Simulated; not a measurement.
# GaH5O2 (built from SMILES OO.[GaH3]): search for a transition state

Aim: find the saddle point of a four-centre ligand exchange that is to form Ga1–O6, H2–H5 and break Ga1–H2, H5–O6, prove it by its vibrations, and relax downhill on both sides to see what it joins.

Method: PBE0-D4, def2-SVP first, then def2-TZVP; program: unnamed code, Gaussian basis.

152 further runs of the same task are left out: 152 set aside as unsound or not needed. Runs told in other sessions of the task aren't counted.

### Step 1. Starting geometry

The guess: 8 atoms, charge 0, spin multiplicity 1.

Atoms are counted from 1 here; the program's logs count them from 0.

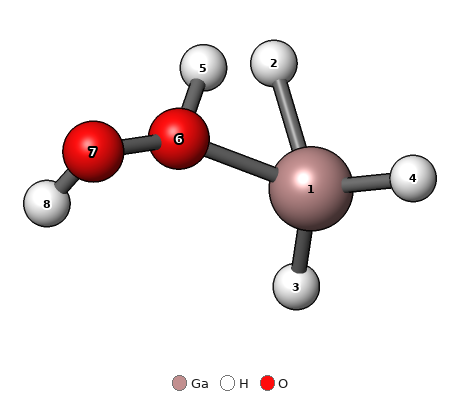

The starting geometry (gallium pink, hydrogen white, oxygen red); atoms are numbered from 1 in the order of the file.

Geometry (Å):

```csv
atom,x (Å),y (Å),z (Å)
Ga1,-0.6883,-0.0196,-0.9384
H2,-0.0338,-1.6805,-0.5264
H3,0.0903,0.6449,-2.1197
H4,-2.2405,0.0423,-0.8906
H5,0.3523,-1.1492,0.4019
O6,0.2871,0.0533,0.7096
O7,0.7278,0.8141,1.8421
H8,1.5051,1.2946,1.5215
```

Distances that are to change: Ga1–O6 1.92 Å, H2–H5 1.14 Å, Ga1–H2 1.83 Å, H5–O6 1.24 Å.

### Step 2. Relaxing the guess with the reacting distances held

hold/in.yaml

```yaml
crystal:
  periodic: [false, false, false]
  atoms:
    - {symbol: Ga, position_ang: [-0.688300, -0.019600, -0.938400]}
    - {symbol: H, position_ang: [-0.033800, -1.680500, -0.526400]}
    - {symbol: H, position_ang: [0.090300, 0.644900, -2.119700]}
    - {symbol: H, position_ang: [-2.240500, 0.042300, -0.890600]}
    - {symbol: H, position_ang: [0.352300, -1.149200, 0.401900]}
    - {symbol: O, position_ang: [0.287100, 0.053300, 0.709600]}
    - {symbol: O, position_ang: [0.727800, 0.814100, 1.842100]}
    - {symbol: H, position_ang: [1.505100, 1.294600, 1.521500]}
basis:
  gaussian: {orbitals: def2-SVP}
hamiltonian: {xc: pbe0, dispersion: d4}
relax: {f_tol: 0.04, max_steps: 150, escape_saddle: false, constraints: [{distance: [0, 5]}, {distance: [1, 4]}, {distance: [0, 1]}, {distance: [4, 5]}]}
```

Started as:

```bash
> dft run in.yaml --threads 4 --pin off --events-out ev --progress --plain --max-ram 9574MiB
```

Further steps of the session: A starting Hessian; Saddle search in the small basis; Saddle search in triple zeta; Vibrations at the point found; Relaxing after a step of 0.30 Å one way along the mode; Relaxing after a step of 0.30 Å the other way along the mode.

**Question.** What will these runs give? Wanted: imaginary mode; barrier from the start side; barrier from the end side; energy of the step; pairs that change; zero-point energy at the saddle.

The runs gave:

```
                       quantity                                                        value
                 imaginary mode                                                   1133i cm⁻¹
    barrier from the start side                                                  80.2 kJ/mol
      barrier from the end side                                                  81.3 kJ/mol
             energy of the step                                                  -1.1 kJ/mol
              pairs that change  Ga1–O6 tightened, H2–H5 formed, Ga1–H2 broken, H5–O6 broken
zero-point energy at the saddle                                                     1.218 eV
```

The point has a single imaginary mode (1133i cm⁻¹), as a transition state must. Going downhill both ways gives the intended start and end. At PBE0-D4/def2-TZVP the electronic barrier is 80.2 kJ/mol, about 32 kT at 298 K, and the step runs 1.1 kJ/mol downhill. The barrier is thin enough for tunnelling; the leading (Wigner) term alone is a factor of 2.2 at 298 K. A step off the saddle overshot and began above it in energy, so the link to its end is likely but not proven. The ends are the nearest minima, not always the lowest complexes.

Run times: 160 of the runs behind this (inputs of 2 to 8 atoms) took 0.1 to 55 s of wall time each (median 1.5 s), on 4 threads of Arm Neoverse V2. For example: PBE0-D4/def2-SVP (5 runs, 8 atoms), 0.7 to 29 s each; PBE0-D4/def2-TZVP relaxation (4 runs, 2 to 6 atoms), 0.15 to 28 s each; PBE0-D4/def2-TZVPP (7 runs, 2 to 8 atoms), 0.1 to 5.5 s each; PBE0-D4/def2-TZVP (2 runs, 8 atoms), 24 to 31 s each; PBE0-D4/def2-TZVP vibrational analysis (7 runs, 2 to 8 atoms), 0.2 to 55 s each. Each time covers all that its run computed. The hosts were shared with other jobs. The program was a development build.
